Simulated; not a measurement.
# CsZn2Se2: what a guessed cell relaxes into, part 2 of 4

The task: take a trial cell of CsZn2Se2 to zero force and stress.

DFT PBE, scalar-relativistic, plane waves, PAW. The steps go on from the part before.

### Step 3. Rough relaxation on the coarse mesh

Edit input.yaml of step 2 so:

```diff
@@ -29 +29,6 @@
   eigenvalues: true
+relax:
+  adjacent_minimum: "off"
+  f_tol: 0.04
+  max_steps: 70
+  cell: { stress_tol: 0.4 }
```

On the command line:

```
dft run input.yaml --threads 1 --pin off --max-ram 2560MiB --backend cpu --events-out ev --progress --plain --runs-dir out
```

What it wrote:

```text
Warning: RAYON_NUM_THREADS=1 ignored (pool sized by the plan → 1); use --threads N
Engine: dft, x86_64-unknown-linux-gnu
Pseudopotentials: kind: paw
Pseudopotential: Cs, paw, valence charge 9, recommended cutoff 420 eV (normal), Cs.paw
Pseudopotential: Zn, paw, valence charge 12, recommended cutoff 420 eV (normal), Zn.paw
Pseudopotential: Se, paw, valence charge 16, recommended cutoff 420 eV (normal), Se.paw
Functional definition: PBE
  parameter kappa = 0.804
  parameter beta = 0.06672455060314922
  exchange = pbe_x(kappa = kappa, mu = beta*pi^2/3)
  correlation = pbe_c(beta = beta)
Crystal: 10 atoms, lattice volume = 234.855 Å³
Basis set: ecut = 420 eV, 4509 PW (Γ), exchange–correlation on 60×60×216 points (8 copies of the dense FFT grid, shifted against one another)
Bands: 78, of which v1, the nominal top of the filled ones, is band 65 counted from 1 (64 counted from 0)
Symmetry: 24 space group operations
Space group: P63/mmc (ITA 194), of the structure as read, at distance tolerance 6.2e-5 Å
k-points: 7 of 36
Non-local potential: Cs, projectors of the file, l = 0: 3, l = 1: 2, l = 2: 2, l = 3: 2
Non-local potential: Zn, projectors of the file, l = 0: 2, l = 1: 2, l = 2: 3, l = 3: 1
Non-local potential: Se, projectors of the file, l = 0: 2, l = 1: 2, l = 2: 3, l = 3: 1
PAW form: soft (Blöchl's): semilocal exchange-correlation on the pseudo side does not see the compensation charge
PAW one-centre angular grid: Cs, 194 points (default); XC on 64 Gauss nodes
PAW one-centre angular grid: Zn, 590 points (default); XC on 64 Gauss nodes
PAW one-centre angular grid: Se, 590 points (default); XC on 64 Gauss nodes
Initial density: superposition of atomic densities (neutral atoms: chi_scale 0, normalization atom), corrected by the library's trained network
Initial wavefunctions: pseudopotential atomic-orbital guess
Functional: x = pbe(κ = 0.804, μ = 0.2195149727645171), c = pbe(β = 0.06672455060314922)
SCF iter   1: F=—  HF=-46496.812817 eV  |F-HF|=—  |Δ(HF+E_count)|=         —  Δρ=3.23e-3  dr2=1.36e-1  ethr=1.77e-3  ⟨swp⟩=8.1  Hψ=2395  notcnv=0  defer=1
preconditioner: auto → LDOS  [metal: Δε(μ)=0.016 eV  Ē_g=11.100 eV  σ=0.100 eV  W_gap=0.09  n_scr=66 (ndim 8)  ℏωp=23.0 eV  f_vac=0.070  D(μ)=8.36/eV (n_scr^D=66)  β→1.0]
SCF iter   2: F=—  HF=-46496.793903 eV  |F-HF|=—  |Δ(HF+E_count)|=   1.89e-2  Δρ=2.28e-3  dr2=1.91e-2  ethr=1.04e-4  ⟨swp⟩=2.0  Hψ=757  notcnv=0  defer=43
SCF iter   3: F=—  HF=-46496.791276 eV  |F-HF|=—  |Δ(HF+E_count)|=   2.63e-3  Δρ=1.16e-3  dr2=1.26e-2  ethr=1.47e-5  ⟨swp⟩=2.0  Hψ=888  notcnv=0  defer=43
SCF iter   4: F=—  HF=-46496.790142 eV  |F-HF|=—  |Δ(HF+E_count)|=   1.13e-3  Δρ=7.67e-4  dr2=3.25e-3  ethr=9.69e-6  ⟨swp⟩=2.0  Hψ=739  notcnv=0  defer=43
SCF iter   5: F=—  HF=-46496.789422 eV  |F-HF|=—  |Δ(HF+E_count)|=   7.20e-4  Δρ=3.96e-4  dr2=2.95e-4  ethr=2.50e-6  ⟨swp⟩=2.0  Hψ=740  notcnv=0  defer=43
SCF iter   6: F=—  HF=-46496.789385 eV  |F-HF|=—  |Δ(HF+E_count)|=   3.70e-5  Δρ=9.14e-5  dr2=3.65e-5  ethr=2.27e-7  ⟨swp⟩=2.0  Hψ=791  notcnv=0  defer=43
SCF iter   7: F=—  HF=-46496.789241 eV  |F-HF|=—  |Δ(HF+E_count)|=   1.44e-4  Δρ=2.71e-5  dr2=2.90e-6  ethr=2.81e-8  ⟨swp⟩=2.0  Hψ=839  notcnv=0  defer=42
SCF iter   8: F=—  HF=-46496.789243 eV  |F-HF|=—  |Δ(HF+E_count)|=   1.53e-6  Δρ=6.38e-6  dr2=1.64e-7  ethr=2.23e-9  ⟨swp⟩=2.0  Hψ=800  notcnv=0  defer=42
SCF iter   9: F=-46496.789243 eV  HF=-46496.789243 eV  |F-HF|=1.15e-8  |Δ(HF+E_count)|=   9.04e-8  Δρ=1.83e-6  dr2=1.03e-8  ethr=7.69e-11  ⟨swp⟩=10.0  Hψ=2579  notcnv=0
SCF 1 converged in 9 iterations: F = -46496.789243 eV  dr2 = 1.03e-8
relax step   1: F+E_penalty+E_count = -46496.78924310 eV  Δ(F+E_penalty+E_count) = +0.000e0 eV  max|allowed force component| = 1.359e0 eV/Å  Δτ_max = 0.0000 Å  P = +10.215 GPa  Ω = 234.855 Å³  (9 SCF iters, dr2 threshold 1.00e-7 eV, accepted)
Crystal: 10 atoms, lattice volume = 258.193 Å³
Basis set: ecut = 420 eV, 5041 PW (Γ), exchange–correlation on 60×60×216 points (8 copies of the dense FFT grid, shifted against one another)
Initial density: handed on by an earlier stage of this run
Initial wavefunctions: those handed on with the density
iter 1 solved again at ethr=1.76e-4 eV; its pass at ethr=3.10e-3 eV (dr2=2.29e-1 eV) is discarded
SCF iter   1: F=—  HF=-46498.611635 eV  |F-HF|=—  |Δ(HF+E_count)|=         —  Δρ=1.04e-2  dr2=2.30e-1  ethr=1.76e-4  ⟨swp⟩=1.7  Hψ=3068  notcnv=0
preconditioner: auto → LDOS  [metal: Δε(μ)=0.069 eV  Ē_g=10.265 eV  σ=0.100 eV  W_gap=0.37  n_scr=66 (ndim 8)  ℏωp=21.4 eV  f_vac=0.088  D(μ)=4.57/eV (n_scr^D=26)  β→1.0]
SCF iter   2: F=—  HF=-46498.556944 eV  |F-HF|=—  |Δ(HF+E_count)|=   5.47e-2  Δρ=5.32e-3  dr2=1.03e-1  ethr=1.76e-4  ⟨swp⟩=3.4  Hψ=1178  notcnv=0
SCF iter   3: F=—  HF=-46498.525679 eV  |F-HF|=—  |Δ(HF+E_count)|=   3.13e-2  Δρ=8.85e-4  dr2=3.04e-3  ethr=7.95e-5  ⟨swp⟩=2.0  Hψ=1001  notcnv=0  defer=17
SCF iter   4: F=—  HF=-46498.525812 eV  |F-HF|=—  |Δ(HF+E_count)|=   1.33e-4  Δρ=4.48e-4  dr2=1.74e-3  ethr=2.34e-6  ⟨swp⟩=2.0  Hψ=989  notcnv=0  defer=17
SCF iter   5: F=—  HF=-46498.525619 eV  |F-HF|=—  |Δ(HF+E_count)|=   1.93e-4  Δρ=2.25e-4  dr2=4.18e-4  ethr=1.34e-6  ⟨swp⟩=2.0  Hψ=766  notcnv=0  defer=17
SCF iter   6: F=—  HF=-46498.525400 eV  |F-HF|=—  |Δ(HF+E_count)|=   2.19e-4  Δρ=1.28e-4  dr2=4.94e-5  ethr=3.22e-7  ⟨swp⟩=2.0  Hψ=758  notcnv=0  defer=17
SCF iter   7: F=—  HF=-46498.525399 eV  |F-HF|=—  |Δ(HF+E_count)|=   7.97e-7  Δρ=2.73e-5  dr2=2.76e-6  ethr=3.80e-8  ⟨swp⟩=2.0  Hψ=768  notcnv=0  defer=17
SCF iter   8: F=-46498.525403 eV  HF=-46498.525403 eV  |F-HF|=5.44e-8  |Δ(HF+E_count)|=   4.18e-6  Δρ=7.30e-6  dr2=2.01e-7  ethr=7.69e-10  ⟨swp⟩=10.9  Hψ=2892  notcnv=0
SCF 2 converged in 8 iterations: F = -46498.525403 eV  dr2 = 2.01e-7
relax step   2: F+E_penalty+E_count = -46498.52540333 eV  Δ(F+E_penalty+E_count) = -1.736e0 eV  max|allowed force component| = 5.304e-1 eV/Å  Δτ_max = 0.1296 Å  P = +5.136 GPa  Ω = 258.193 Å³  energy of the carried Pulay correction = -5.629e-3 eV  (8 SCF iters, dr2 threshold 1.00e-6 eV, accepted)
Crystal: 10 atoms, lattice volume = 286.686 Å³
Basis set: ecut = 420 eV, 5595 PW (Γ), exchange–correlation on 60×60×216 points (8 copies of the dense FFT grid, shifted against one another)
iter 1 solved again at ethr=1.79e-4 eV; its pass at ethr=3.10e-3 eV (dr2=2.32e-1 eV) is discarded
SCF iter   1: F=—  HF=-46499.315440 eV  |F-HF|=—  |Δ(HF+E_count)|=         —  Δρ=8.78e-3  dr2=2.36e-1  ethr=1.79e-4  ⟨swp⟩=2.3  Hψ=3186  notcnv=0
preconditioner: auto → LDOS  [insulator: Δε(μ)=0.138 eV  Ē_g=10.003 eV  σ=0.100 eV  W_gap=0.50  n_scr=66 (ndim 8)  ℏωp=20.3 eV  f_vac=0.120  D(μ)=3.16/eV (n_scr^D=6)  ε∞_Penn≈5.1  β→1.0]
SCF iter   2: F=—  HF=-46499.246545 eV  |F-HF|=—  |Δ(HF+E_count)|=   6.89e-2  Δρ=3.86e-3  dr2=4.59e-2  ethr=1.79e-4  ⟨swp⟩=4.3  Hψ=1208  notcnv=0
SCF iter   3: F=—  HF=-46499.228887 eV  |F-HF|=—  |Δ(HF+E_count)|=   1.77e-2  Δρ=5.84e-4  dr2=1.01e-3  ethr=3.53e-5  ⟨swp⟩=2.1  Hψ=1037  notcnv=0  defer=8
SCF iter   4: F=—  HF=-46499.229333 eV  |F-HF|=—  |Δ(HF+E_count)|=   4.46e-4  Δρ=7.36e-4  dr2=9.42e-4  ethr=7.78e-7  ⟨swp⟩=3.0  Hψ=1124  notcnv=0  defer=8
SCF iter   5: F=—  HF=-46499.228851 eV  |F-HF|=—  |Δ(HF+E_count)|=   4.82e-4  Δρ=1.73e-4  dr2=7.46e-5  ethr=7.25e-7  ⟨swp⟩=3.1  Hψ=1006  notcnv=0  defer=8
SCF iter   6: F=—  HF=-46499.228832 eV  |F-HF|=—  |Δ(HF+E_count)|=   1.91e-5  Δρ=3.84e-5  dr2=7.85e-6  ethr=5.74e-8  ⟨swp⟩=2.0  Hψ=822  notcnv=0  defer=8
SCF iter   7: F=—  HF=-46499.228840 eV  |F-HF|=—  |Δ(HF+E_count)|=   8.03e-6  Δρ=1.69e-5  dr2=1.74e-6  ethr=7.69e-10  ⟨swp⟩=11.0  Hψ=3098  notcnv=0
SCF iter   8: F=-46499.228841 eV  HF=-46499.228841 eV  |F-HF|=1.91e-7  |Δ(HF+E_count)|=   1.15e-6  Δρ=5.82e-6  dr2=3.24e-7  ethr=7.69e-10  ⟨swp⟩=6.6  Hψ=2412  notcnv=0
SCF 3 converged in 8 iterations: F = -46499.228841 eV  dr2 = 3.24e-7
relax step   3: F+E_penalty+E_count = -46499.22884119 eV  Δ(F+E_penalty+E_count) = -7.034e-1 eV  max|allowed force component| = 8.250e-2 eV/Å  Δτ_max = 0.1034 Å  P = +1.282 GPa  Ω = 286.686 Å³  energy of the carried Pulay correction = -1.182e-2 eV  (8 SCF iters, dr2 threshold 1.00e-6 eV, accepted)
[... 12 lines left out ...]
relax step   4: F+E_penalty+E_count = -46499.30800472 eV  Δ(F+E_penalty+E_count) = -7.916e-2 eV  max|allowed force component| = 3.489e-2 eV/Å  Δτ_max = 0.0247 Å  P = +0.233 GPa  Ω = 296.103 Å³  energy of the carried Pulay correction = -1.373e-2 eV  (7 SCF iters, dr2 threshold 1.00e-6 eV, accepted)
[... 11 lines left out ...]
relax step   5: F+E_penalty+E_count = -46499.31529429 eV  Δ(F+E_penalty+E_count) = -7.290e-3 eV  max|allowed force component| = 1.596e-2 eV/Å  Δτ_max = 0.0151 Å  P = +0.019 GPa  Ω = 298.620 Å³  energy of the carried Pulay correction = -1.422e-2 eV  (6 SCF iters, dr2 threshold 1.00e-6 eV, accepted)
[... 13 lines left out ...]
relax step   6: F+E_penalty+E_count = -46499.34460316 eV  Δ(F+E_penalty+E_count) = -2.931e-2 eV  max|allowed force component| = 1.052e-2 eV/Å  Δτ_max = 0.0000 Å  P = +0.147 GPa  Ω = 298.620 Å³  stress off target by 4.30e-1 GPa  SCF on the basis re-selected at this cell (its energy is not comparable with the rows above)  (8 SCF iters)
[... 12 lines left out ...]
relax step   7: F+E_penalty+E_count = -46499.34769215 eV  Δ(F+E_penalty+E_count) = -3.089e-3 eV  max|allowed force component| = 7.416e-3 eV/Å  Δτ_max = 0.0065 Å  P = +0.027 GPa  Ω = 299.948 Å³  energy of the carried Pulay correction = -2.280e-4 eV  (6 SCF iters, dr2 threshold 4.63e-7 eV, accepted)
iter 1 solved again at ethr=2.18e-7 eV; its pass at ethr=3.10e-3 eV (dr2=2.84e-4 eV) is discarded
SCF iter   1: F=—  HF=-46499.344559 eV  |F-HF|=—  |Δ(HF+E_count)|=         —  Δρ=1.57e-4  dr2=3.17e-6  ethr=2.18e-7  ⟨swp⟩=2.9  Hψ=3996  notcnv=0
preconditioner: auto → LDOS  [metal: Δε(μ)=0.094 eV  Ē_g=9.815 eV  σ=0.100 eV  W_gap=0.46  n_scr=66 (ndim 8)  ℏωp=19.9 eV  f_vac=0.124  D(μ)=3.89/eV (n_scr^D=8)  β→1.0]
SCF iter   2: F=—  HF=-46499.347891 eV  |F-HF|=—  |Δ(HF+E_count)|=   3.33e-3  Δρ=1.77e-5  dr2=2.62e-6  ethr=2.43e-9  ⟨swp⟩=2.6  Hψ=995  notcnv=0
SCF iter   3: F=—  HF=-46499.347880 eV  |F-HF|=—  |Δ(HF+E_count)|=   1.09e-5  Δρ=1.41e-5  dr2=5.49e-7  ethr=2.02e-9  ⟨swp⟩=2.0  Hψ=782  notcnv=0
SCF iter   4: F=—  HF=-46499.347885 eV  |F-HF|=—  |Δ(HF+E_count)|=   4.62e-6  Δρ=1.02e-5  dr2=1.65e-7  ethr=4.23e-10  ⟨swp⟩=2.0  Hψ=782  notcnv=0
SCF iter   5: F=—  HF=-46499.347890 eV  |F-HF|=—  |Δ(HF+E_count)|=   5.55e-6  Δρ=2.69e-6  dr2=3.67e-8  ethr=1.27e-10  ⟨swp⟩=2.0  Hψ=827  notcnv=0
SCF iter   6: F=-46499.347891 eV  HF=-46499.347891 eV  |F-HF|=4.83e-9  |Δ(HF+E_count)|=   4.90e-7  Δρ=5.23e-7  dr2=1.58e-9  ethr=4.92e-12  ⟨swp⟩=5.3  Hψ=2538  notcnv=0
SCF 8 converged in 6 iterations: F = -46499.347891 eV  dr2 = 1.58e-9
relax step   8: F+E_penalty+E_count = -46499.34789067 eV  Δ(F+E_penalty+E_count) = -1.985e-4 eV  max|allowed force component| = 7.357e-3 eV/Å  Δτ_max = 0.0000 Å  P = +0.026 GPa  Ω = 299.948 Å³  stress off target by 4.30e-2 GPa  SCF on the basis re-selected at this cell (its energy is not comparable with the rows above)  (6 SCF iters)
basis re-selected at this cell: Δ(F+E_penalty+E_count) = -1.985e-4 eV, ΔP = -0.000 GPa vs the last step (what re-selecting the basis moved, of the pressure what is left beyond the Pulay correction that the steps carried, after the strain that the cell walked since its last selection, with what the two solves' SCF thresholds leave and, on support functions, any second-order correction that the steps lacked; it is no measure of the basis error at this ecutwfc). This SCF's stress stands 4.30e-2 GPa from its target on what of the cell is left free (relax.cell.stress_tol is 4.00e-1 GPa) and its largest allowed force component is 7.36e-3 eV/Å (relax.f_tol is 4.00e-2 eV/Å): within both
SCF converged after 6 iterations
Free energy (F): -46499.347891 eV
Harris-Foulkes:  -46499.347891 eV  (|F-HF|=4.83e-9)
Internal energy: -46499.328439 eV  (E = F + TS)
E sigma→0 (E₀):  -46499.338165 eV
Entropy (-TS):   -0.019452 eV (-1.945 meV/atom)
Fermi energy:    7.898082 eV
--- Per-component energies (eV) ---
  E_band       = -1698.957526
  E_kinetic    = 1280.279762
  E_local      = -23090.157376  (includes V_loc(G=0)·N_el)
  E_nonlocal   = 134.940382
  E_hartree    = 10791.413817
  E_xc         = -1312.413727
  E_vxc        = -850.787211  (∫ρ·V_xc dr)
  E_paw        = -25091.413018  (= ΣΔE_a)
  E_vpaw       = -756.055200  (= ΣTr[D̂ρ^β])
  E_aug_tail   = -0.003908  (compensation charges beyond the density's cutoff)
  E_ewald      = -9211.974373
  E_smearing   = -0.019452  (= −TS)
  E_closure    = 0.000000  (closes the sum)
  Σ components = -46499.347891   (vs F -46499.347891, Δ=0.00e0)
--- Forces (eV/Å), atoms counted from 1 ---
  atom   1  Cs    -0.00000000    -0.00000000     0.00000000
  atom   2  Cs     0.00000000     0.00000000     0.00000000
  atom   3  Zn    -0.00000000    -0.00000000    -0.00140721
  atom   4  Zn     0.00000000     0.00000000     0.00140721
  atom   5  Zn     0.00000000     0.00000000    -0.00140721
  atom   6  Zn    -0.00000000    -0.00000000     0.00140721
  atom   7  Se    -0.00000000    -0.00000000     0.00735654
  atom   8  Se     0.00000000     0.00000000    -0.00735654
  atom   9  Se     0.00000000     0.00000000     0.00735654
  atom  10  Se    -0.00000000    -0.00000000    -0.00735654
  max |Σ_I F_I| component: 1.85e-17 eV/Å
--- Stress (GPa, compression-positive) ---
        0.018117      -0.000000       0.000000
       -0.000000       0.018117       0.000000
        0.000000       0.000000       0.043029
  P = ⅓ Tr σ = 0.0264 GPa (0.264 kbar)
--- Band table (eV; the first three rows and the last of 7) ---
  k-point 0: bands = ["-40.9994", "-40.9994", "-40.9994", "-40.9994", "-40.9994", "-40.9994", "-40.9994", "-40.9994", "-40.9776", "-40.9776", "-40.9776", "-40.9776", "-40.9776", "-40.9776", "-40.9776", "-40.9776", "-40.9713", "-40.9713", "-40.9713", "-40.9713", "-16.0490", "-16.0490", "-6.8123", "-6.7610", "-6.3427", "-6.2783", "-2.8694", "-2.8659", "-2.6092", "-2.6092", "-2.6091", "-2.6091", "-0.3878", "-0.3878", "-0.3854", "-0.3854", "-0.3320", "-0.3320", "-0.3319", "-0.3319", "-0.2858", "-0.1552", "-0.1509", "-0.1509", "-0.1474", "-0.1474", "-0.1149", "-0.0956", "0.0112", "0.0112", "0.0131", "0.0131", "1.7158", "1.9354", "4.3707", "4.5236", "4.5236", "4.5422", "4.5422", "4.9154", "5.1861", "5.1861", "5.1976", "5.1976", "6.1596", "6.3123", "6.4754", "7.2036", "7.8233", "8.3790", "10.2755", "10.2755", "10.5878", "10.5878", "10.6959", "10.6959", "11.0807", "11.0807"]
  k-point 1: bands = ["-40.9994", "-40.9994", "-40.9994", "-40.9994", "-40.9994", "-40.9994", "-40.9994", "-40.9994", "-40.9776", "-40.9776", "-40.9776", "-40.9776", "-40.9776", "-40.9776", "-40.9776", "-40.9776", "-40.9713", "-40.9713", "-40.9713", "-40.9713", "-16.0327", "-16.0326", "-6.7127", "-6.6733", "-6.2874", "-6.2417", "-2.8691", "-2.8514", "-2.7973", "-2.7909", "-2.6515", "-2.6513", "-0.3829", "-0.3813", "-0.3607", "-0.3577", "-0.3267", "-0.3165", "-0.3041", "-0.3040", "-0.2766", "-0.2171", "-0.1580", "-0.1542", "-0.1260", "-0.1118", "-0.1074", "-0.0682", "-0.0228", "-0.0196", "0.0099", "0.0119", "1.8549", "1.9404", "3.1695", "3.3570", "4.1400", "4.2410", "4.2753", "4.4649", "4.7327", "4.9371", "5.0127", "5.0499", "7.1864", "7.4599", "7.5028", "7.9985", "8.2483", "8.5776", "9.8923", "10.0919", "10.1815", "10.4342", "10.6521", "10.6938", "10.9241", "11.0694"]
  k-point 2: bands = ["-40.9994", "-40.9994", "-40.9994", "-40.9994", "-40.9994", "-40.9994", "-40.9993", "-40.9993", "-40.9777", "-40.9777", "-40.9776", "-40.9776", "-40.9776", "-40.9776", "-40.9776", "-40.9776", "-40.9713", "-40.9713", "-40.9713", "-40.9713", "-15.9996", "-15.9996", "-6.4813", "-6.4721", "-6.1879", "-6.1838", "-3.1341", "-3.1216", "-2.8728", "-2.8388", "-2.7337", "-2.7335", "-0.3396", "-0.3393", "-0.2956", "-0.2953", "-0.2914", "-0.2771", "-0.2560", "-0.2553", "-0.2368", "-0.2288", "-0.1694", "-0.1675", "-0.1655", "-0.1640", "-0.0760", "-0.0677", "-0.0233", "0.0044", "0.0077", "0.0097", "1.7497", "1.7962", "1.9979", "2.1427", "3.4659", "3.7665", "3.8211", "3.8613", "4.5962", "4.6757", "4.6925", "4.7665", "7.6450", "7.9184", "8.1805", "8.2695", "8.6006", "8.8949", "9.9883", "10.1247", "10.3736", "10.7888", "10.8667", "11.0396", "11.3903", "11.4042"]
  k-point 6: bands = ["-40.9994", "-40.9994", "-40.9994", "-40.9994", "-40.9994", "-40.9994", "-40.9993", "-40.9993", "-40.9777", "-40.9777", "-40.9776", "-40.9776", "-40.9776", "-40.9776", "-40.9776", "-40.9776", "-40.9712", "-40.9712", "-40.9712", "-40.9712", "-15.9745", "-15.9745", "-6.2256", "-6.2256", "-6.2022", "-6.2022", "-3.1051", "-3.1050", "-3.0775", "-3.0775", "-2.8590", "-2.8590", "-0.2577", "-0.2577", "-0.2557", "-0.2557", "-0.2460", "-0.2422", "-0.2111", "-0.2041", "-0.2032", "-0.2028", "-0.2010", "-0.2010", "-0.1959", "-0.1959", "-0.0251", "-0.0227", "0.0094", "0.0094", "0.0110", "0.0110", "1.5757", "1.5757", "1.7662", "1.7662", "2.5157", "2.6037", "3.7192", "3.8563", "4.1514", "4.1514", "4.1917", "4.1917", "9.3589", "9.3589", "9.4381", "9.5355", "9.5355", "9.6867", "9.9194", "10.0591", "10.0591", "10.4186", "10.9046", "10.9046", "11.0599", "11.2814"]
--- Relaxed structure (6 steps of the walk, 6 accepted, 2 SCFs on fresh bases) ---
  F+E_penalty+E_count = -46499.34789067 eV   max|allowed force component| = 7.357e-3 eV/Å   (the final SCF, on the basis selected at the relaxed cell)
  cell:  # Å, volume = 299.9485 Å³
    - [4.421935824360948, 3.054367374991916e-9, 0.0]
    - [-2.210967914825633, 3.82950875627388, 0.0]
    - [0.0, 0.0, 17.712960939483715]
  atoms:
    - { symbol: Cs, position: [0.33333333333333337, 0.6666666666666667, 0.25] }
    - { symbol: Cs, position: [0.6666666666666667, 0.3333333333333333, 0.7500000000000001] }
    - { symbol: Zn, position: [0.33333333333333337, 0.6666666666666667, 0.05470052688096009] }
    - { symbol: Zn, position: [0.6666666666666667, 0.3333333333333333, 0.9452994731190401] }
    - { symbol: Zn, position: [0.6666666666666667, 0.3333333333333333, 0.55470052688096] }
    - { symbol: Zn, position: [0.33333333333333337, 0.6666666666666667, 0.44529947311903995] }
    - { symbol: Se, position: [0.33333333333333337, 0.6666666666666667, 0.9084130120728374] }
    - { symbol: Se, position: [0.6666666666666667, 0.3333333333333333, 0.09158698792716266] }
    - { symbol: Se, position: [0.6666666666666667, 0.3333333333333333, 0.40841301207283737] }
    - { symbol: Se, position: [0.33333333333333337, 0.6666666666666667, 0.5915869879271627] }
```

Wall time 96 s (1 thread of Intel Xeon at 2.70GHz, shared host); peak memory 0.65 GiB.

Step by step:

```csv
step,E - E(step 1) (eV/cell),largest force component (eV/Å),pressure (GPa),volume (Å³)
1,0.0000,1.3591,10.21,234.86
2,-1.7362,0.5304,5.14,258.19
3,-2.4396,0.0825,1.28,286.69
4,-2.5188,0.0349,0.23,296.10
5,-2.5261,0.0160,0.02,298.62
6,-2.5554,0.0105,0.15,298.62
7,-2.5584,0.0074,0.03,299.95
8,-2.5586,0.0074,0.03,299.95
```

Step 1 is the start. Steps 6, 8 each repeat the geometry before them on a plane-wave basis chosen anew, so the energy can jump there without any move.

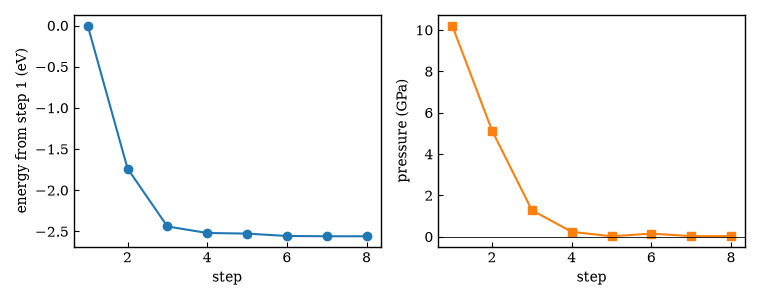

Energy and pressure along the relaxation.

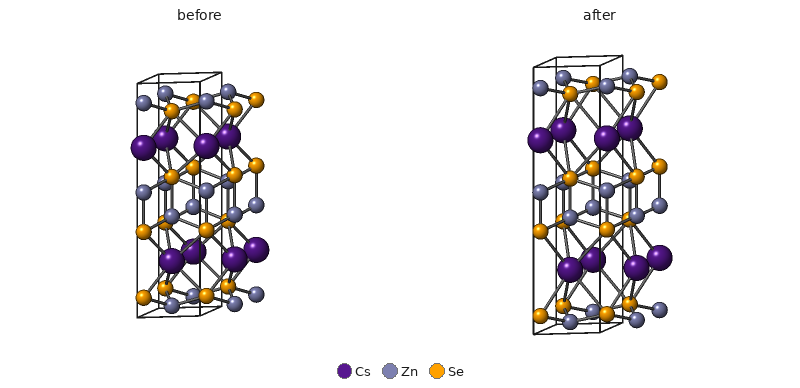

The structure before (left) and after (right) the relaxation, drawn at the same scale.

|  | before | after | change |
| --- | --- | --- | --- |
| a (Å) | 4.179 | 4.422 | +5.8 % |
| b (Å) | 4.179 | 4.422 | +5.8 % |
| c (Å) | 15.526 | 17.713 | +14.1 % |
| volume (Å³/atom) | 23.49 | 29.99 | +27.7 % |
| shortest distance (Å) | 2.537 | 2.591 | +2.1 % |
| space group (0.01 Å) | P6_3/mmc | P6_3/mmc | same |

The run keeps the 24 symmetry operations of the start, so it could not have lowered the symmetry.

[end of part 2 of 4]
